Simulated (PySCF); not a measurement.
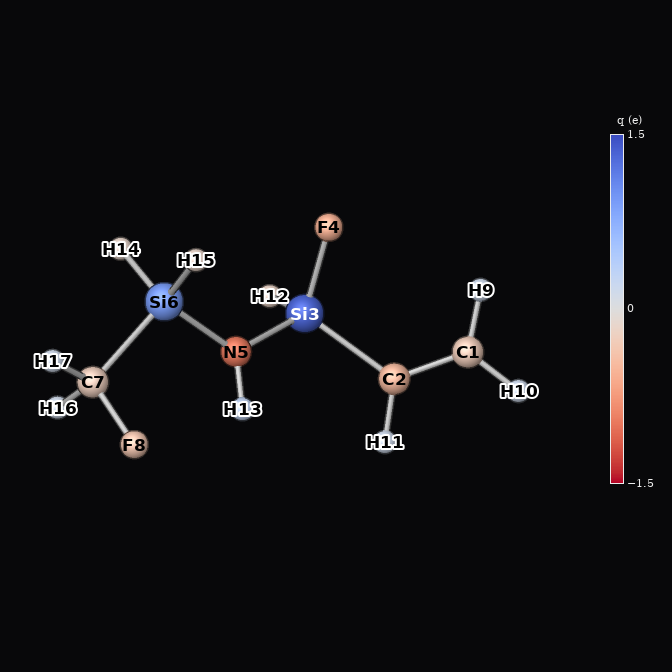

Atoms are coloured by their IAO charges. Computed geometry: GFN2-xTB optimisation. No frequency run is at hand to confirm it as a minimum. Properties computed with PBE0/pcSseg-1, gas phase (PySCF 2.14.0).

List the IAO charges.

```
atom  value (e)
  C1      −0.26
  C2      −0.46
 Si3       1.31
  F4      −0.54
  N5      −0.95
 Si6       0.90
  C7      −0.25
  F8      −0.33
  H9       0.15
 H10       0.15
 H11       0.15
 H12      −0.17
 H13       0.28
 H14      −0.14
 H15      −0.14
 H16       0.15
 H17       0.15
```

The geometry is semi-empirical. Around Si such bond lengths and angles can be off by a tenth of an ångström or more and by several degrees, and values that hang on the shape move with them.

Run time: the PBE0/pcSseg-1 NMR shielding run behind this (17 atoms in its input) took 57 s of wall time on one thread of Arm Neoverse N1, with a peak memory of 0.85 GiB. The host was shared with other jobs, which can slow a run.
